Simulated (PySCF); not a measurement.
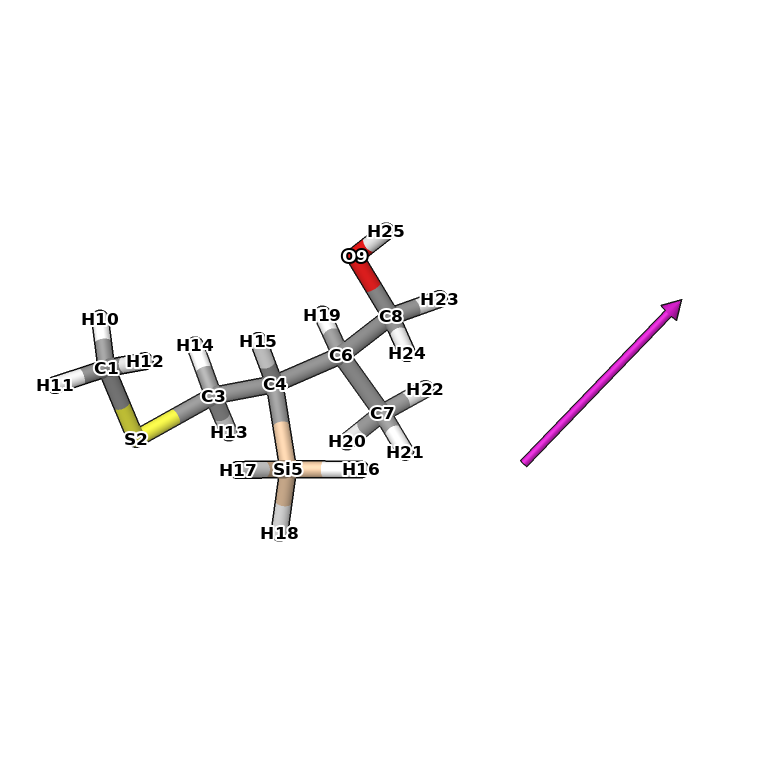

The arrow beside the molecule shows the direction of the dipole moment, from the negative to the positive end (its length means nothing). The geometry was computed by an optimisation with GFN2-xTB. No frequency run is at hand to confirm it as a minimum. Method: PBE0/pcSseg-1, gas phase (PySCF 2.14.0).

**Estimate the dipole moment.**

2.65 D; it points from the side of H11 to the side of H25 (the outermost atoms at the two ends).

The geometry is semi-empirical. Around Si such bond lengths and angles can be off by a tenth of an ångström or more and by several degrees, and values that hang on the shape move with them.

The PBE0/pcSseg-1 NMR shielding run behind this (25 atoms in its input) took 64 s of wall time on one thread of Arm Neoverse V1, with a peak memory of 1.2 GiB. The host was shared, so the time is rough.
